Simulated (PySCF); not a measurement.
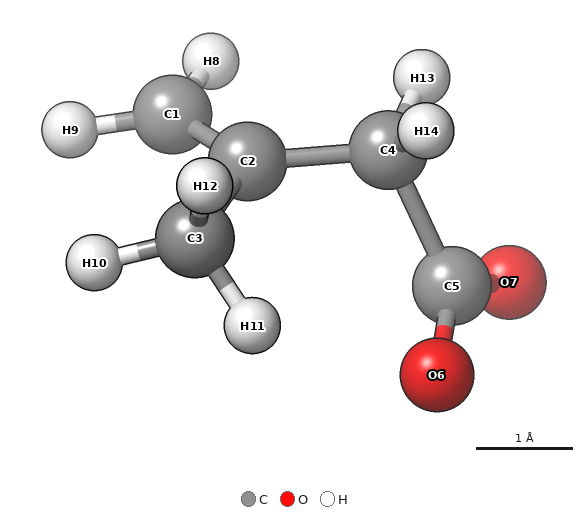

Fig. 1: The input geometry (ball-and-stick view, seen at a tilt; atoms are numbered from 1 in the order of the input).

# NMR shielding calculation of C$_{5}$H$_{7}$O$_{2}$ (charge −1)

C$_{5}$H$_{7}$O$_{2}$, charge −1, SMILES C=C(C)CC(=O)[O-], computed with GIAO PBE0/pcSseg-1 NMR shielding, non-relativistic, gas phase (PySCF 2.14.0).

The geometry comes from this level: GFN2-xTB. Figures and captions count atoms from 1; the log counts them from 0 in places.

### Input
```
{"job": {"kind": "nmr", "xc": "PBE0", "basis": "pcSseg-1"}, "charge": -1, "multiplicity": 1}
C     -0.862185    -1.365053     0.880497
C     -0.510735    -0.301166     0.159227
C     -1.092531     1.057155     0.412979
C      0.531796    -0.331884    -0.882561
C      1.900250     0.338351    -0.311291
O      1.835532     1.548154    -0.080751
O      2.843425    -0.443229    -0.202989
H     -0.423651    -2.335258     0.712291
H     -1.581057    -1.300287     1.684335
H     -1.685518     1.083272     1.326807
H     -0.259990     1.759234     0.484470
H     -1.721228     1.367334    -0.424475
H      0.775410    -1.348599    -1.192213
H      0.249804     0.271505    -1.748417
```

The first line tells a small driver script what to run in PySCF; the rest is the geometry in Å.

Launched with:
```bash
OMP_NUM_THREADS=1 python <driver script> task.json out
```

### Log
```
coarse grid: 11944 points
cycle   1  E = -344.5058772612  dE =  9.748e-01  |g| = 1.091e+00  |ddm| = 3.332e+00
cycle   2  E = -344.2124999196  dE =  2.934e-01  |g| = 1.690e+00  |ddm| = 2.900e+00
cycle   3  E = -344.7332469200  dE = -5.207e-01  |g| = 1.750e-01  |ddm| = 2.037e+00
cycle   4  E = -344.7400727780  dE = -6.826e-03  |g| = 5.991e-02  |ddm| = 2.149e-01
cycle   5  E = -344.7406852154  dE = -6.124e-04  |g| = 3.436e-02  |ddm| = 6.881e-02
cycle   6  E = -344.7409202013  dE = -2.350e-04  |g| = 6.369e-03  |ddm| = 2.914e-02
cycle   7  E = -344.7409260999  dE = -5.899e-06  |g| = 3.086e-03  |ddm| = 6.790e-03
final grid: 116064 points
cycle   8  E = -344.8040006381  dE = -1.212e-05  |g| = 1.400e-02  |ddm| = 2.872e-02
cycle   9  E = -344.8039315688  dE =  6.907e-05  |g| = 2.326e-02  |ddm| = 3.060e-02
cycle  10  E = -344.8040401388  dE = -1.086e-04  |g| = 1.847e-03  |ddm| = 1.952e-02
cycle  11  E = -344.8040408893  dE = -7.505e-07  |g| = 3.918e-04  |ddm| = 1.670e-03
cycle  12  E = -344.8040409103  dE = -2.094e-08  |g| = 2.021e-04  |ddm| = 4.261e-04
cycle  13  E = -344.8040409178  dE = -7.519e-09  |g| = 4.720e-05  |ddm| = 1.834e-04
cycle  14  E = -344.8040409183  dE = -5.048e-10  |g| = 1.419e-05  |ddm| = 5.812e-05
```

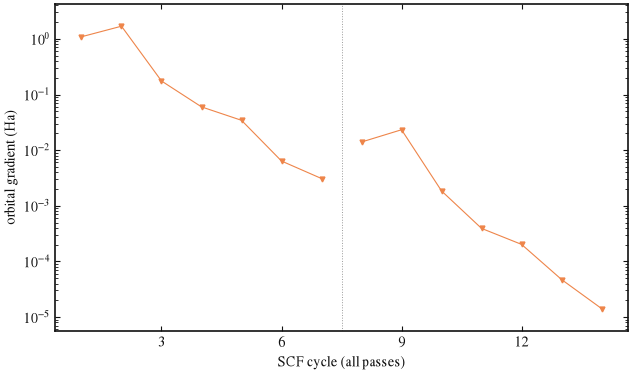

Fig. 2: Convergence of the self-consistent field: orbital gradient against the SCF cycle. The dotted line marks the change from a coarse to the final integration grid. The first 7 cycles use a coarse grid, the final grid takes over at cycle 8, and the field converges after 14 cycles in all.

```
converged SCF energy = -344.8040409183

GIAO shielding tensors (ppm)
atom      isotropic    diamagn.    paramagn.     s11        s22        s33       span
  0 C       88.383     253.637    -165.255     -1.620    125.647    141.121    142.742
  1 C       25.603     259.079    -233.476    -97.776      9.536    165.049    262.825
  2 C      160.627     248.651     -88.024    142.356    154.133    185.392     43.036
  3 C      127.004     249.251    -122.248     99.721    132.051    149.239     49.518
  4 C       19.817     244.065    -224.248    -71.841     51.333     79.958    151.800
  5 O       18.536     407.571    -389.034   -166.276     -4.326    226.210    392.486
  6 O      -13.731     403.678    -417.409   -184.296    -34.128    177.231    361.527
  7 H       27.417      32.965      -5.548     24.786     25.873     31.593      6.808
  8 H       27.563      32.436      -4.873     25.179     25.997     31.512      6.333
  9 H       30.703      31.547      -0.844     27.163     29.730     35.214      8.051
 10 H       26.819      29.952      -3.133     20.820     26.469     33.169     12.349
 11 H       30.503      30.672      -0.169     27.352     28.386     35.772      8.420
 12 H       29.097      33.575      -4.478     26.835     29.220     31.236      4.401
 13 H       29.169      32.068      -2.899     27.809     28.482     31.215      3.406
```

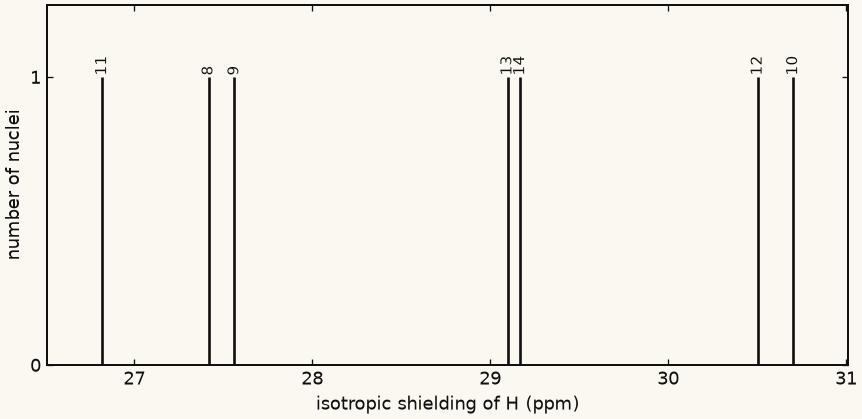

Fig. 3: Isotropic shieldings of the hydrogen nuclei in this fixed geometry, labelled by atom number; shielding grows to the right, so chemical shift grows to the left. The least shielded is H11 (26.8 ppm), the most shielded H10 (30.7 ppm).

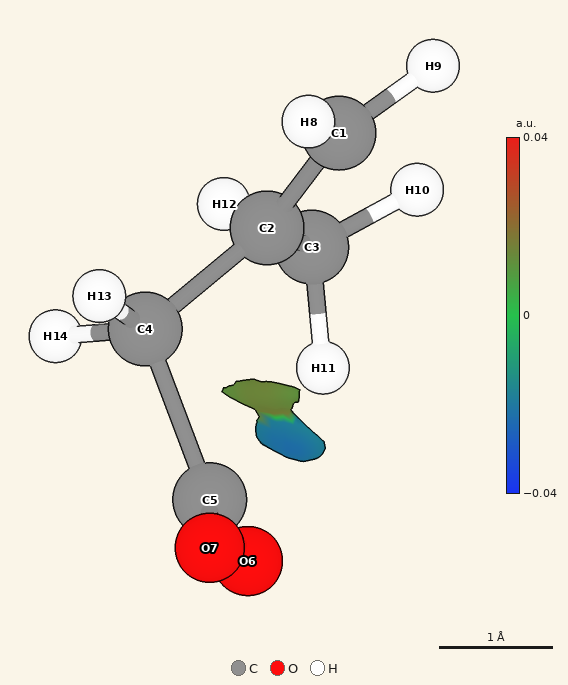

Fig. 4: Non-covalent interaction (NCI) plot: the surface where the reduced density gradient is 0.4, for densities under 0.05 a.u., coloured by sign(λ₂)ρ; seen at an oblique angle.

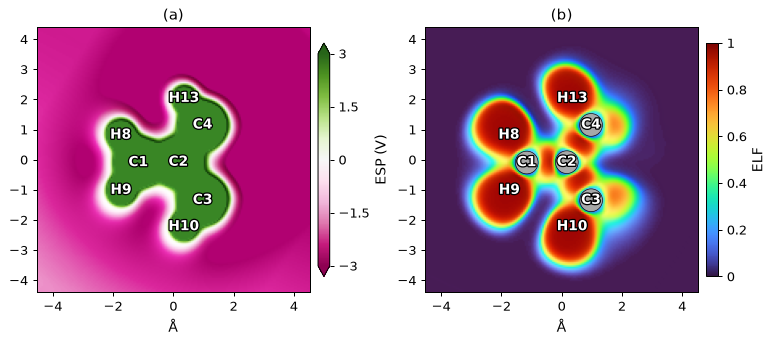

Fig. 5: (a) electrostatic potential; (b) ELF on the plane of atoms C3, C2 and C4. Grey discs, where drawn, cover atomic cores. The section cuts through C and H sites. C–C (1.33 Å): the ELF peaks at about 0.95 between the atoms (a double or triple bond).

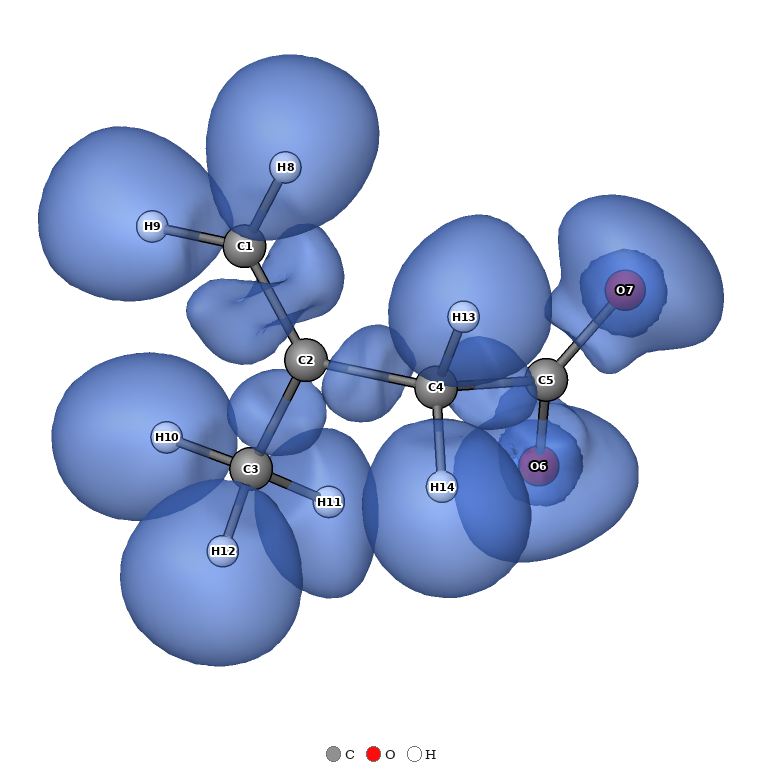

Fig. 6: Isosurface of the electron localisation function at 0.75 (blue), seen at a tilt. Core shells and regions of very low density are left out. Values along the shortest contacts: C–O (1.23 Å): the ELF peaks at about 0.85 between the atoms; a double or triple bond. C–C (1.33 Å): the ELF peaks at about 0.95 between the atoms; a multiple bond by its length, whose ELF region spreads away from the axis.

### Results in brief

```csv
quantity,value
outcome,converged
total energy,−344.804041 hartree
HOMO,−1.19 eV
LUMO,4.56 eV
"isotropic shielding, C",19.8 to 160.6 ppm
"isotropic shielding, O",−13.7 to 18.5 ppm
"isotropic shielding, H",26.8 to 30.7 ppm
hardware,"1 CPU thread, shared host"
wall time,19 s
peak memory,0.72 GiB
```

Hardware: one thread of Arm Neoverse V2. The machine was shared with other jobs.
